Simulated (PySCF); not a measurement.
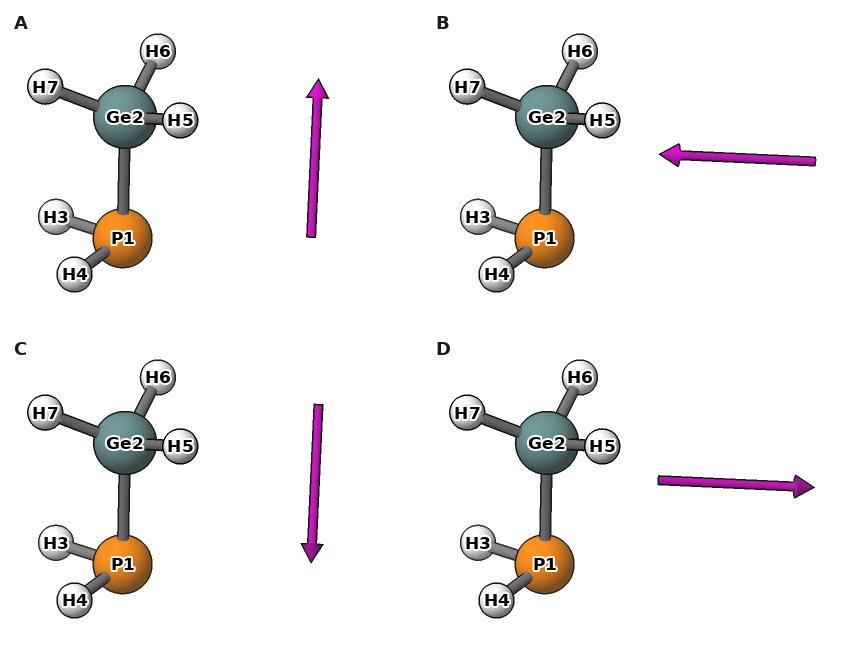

The same molecule four times, each with an arrow. Computed geometry: GFN2-xTB optimisation. No frequency run is at hand to confirm it as a minimum. Method: PBE0/def2-SVPD, gas phase (PySCF 2.14.0).

Which arrow points along the dipole moment, from the negative to the positive end?

Answer. B. The dipole moment is 0.65 D; it points from the side of H5, H6 to the side of H7 (the outermost atoms at the two ends).

The geometry is semi-empirical. Around Ge, P such bond lengths and angles can be off by a tenth of an ångström or more and by several degrees, and values that hang on the shape move with them.

Cost: the TDDFT PBE0/def2-SVPD run behind this (7 atoms in its input) needed 3.5 s of wall time on one thread (processor not recorded).
